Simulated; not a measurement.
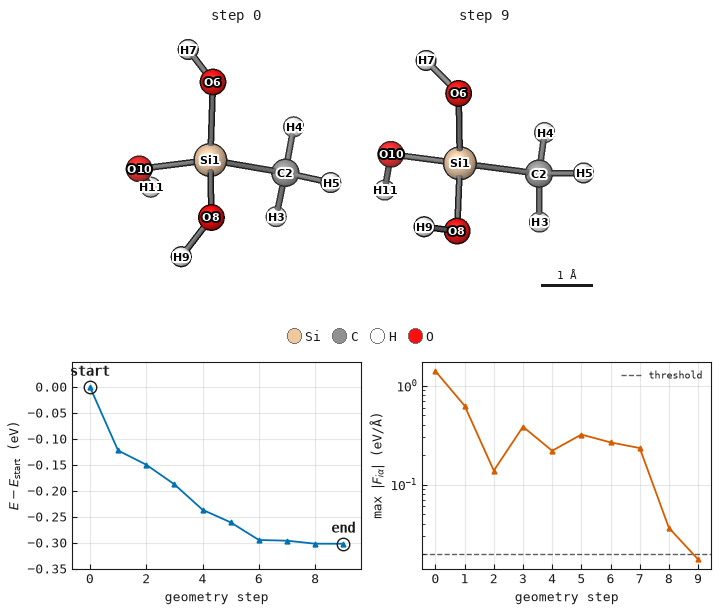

First and last geometry of a relaxation of CH$_{6}$O$_{3}$Si, with the history of the run. The picture is a ball-and-stick view, seen at a tilt.

The run prepares the start of a later molecular dynamics calculation, from a guessed geometry.

Level of theory: RKS PBE/6-31G*. (no spin polarisation; force threshold 0.02 eV/Å; at most 40 steps)

Question: Did the run converge, and what did it change?

Answer: It converged. H9 moves most after the best rigid fit: 0.82 Å. Largest moves by element: H 0.82 Å, O 0.50 Å, Si 0.19 Å, C 0.13 Å. Near-neighbour distances that change, for instance: O10–H11 1.010 → 0.976 Å, Si1–O6 1.680 → 1.671 Å, C2–H3 1.110 → 1.103 Å. Bond angles that change, for instance: O6–Si1–O10 109.5° → 102.8°, Si1–O10–H11 109.5° → 114.3°, C2–Si1–O8 109.5° → 105.0°. Among other motions, groups turn about Si1–O8 by about 95°, Si1–O10 by about 45°, Si1–C2 by about 20°. The energy falls by 0.302 eV in 9 geometry steps. The largest force component goes from 1.4 to 0.017 eV/Å.

```json
{"step": "0", "E − E(0), eV": "0.0000", "largest force component, eV/Å": "1.4034"}
{"step": "1", "E − E(0), eV": "-0.1225", "largest force component, eV/Å": "0.6272"}
{"step": "2", "E − E(0), eV": "-0.1498", "largest force component, eV/Å": "0.1384"}
{"step": "3", "E − E(0), eV": "-0.1877", "largest force component, eV/Å": "0.3846"}
{"step": "4", "E − E(0), eV": "-0.2366", "largest force component, eV/Å": "0.2197"}
{"step": "5", "E − E(0), eV": "-0.2609", "largest force component, eV/Å": "0.3208"}
{"step": "6", "E − E(0), eV": "-0.2947", "largest force component, eV/Å": "0.2671"}
{"step": "7", "E − E(0), eV": "-0.2961", "largest force component, eV/Å": "0.2340"}
{"step": "8", "E − E(0), eV": "-0.3019", "largest force component, eV/Å": "0.0364"}
{"step": "9", "E − E(0), eV": "-0.3019", "largest force component, eV/Å": "0.0175"}
```

Time and hardware: the PBE/6-31G* relaxation behind this (11 atoms in its input) needed 9.6 s of wall time on 2 threads of Intel Xeon 6975P-C (Granite Rapids), with a peak memory of 0.14 GiB. Launch command: `dft run input.yaml --threads 2 --pin off --max-ram 3072MiB --backend cpu --events-out ev --progress --plain --runs-dir out`. The host was shared with other jobs. The program was a development build.
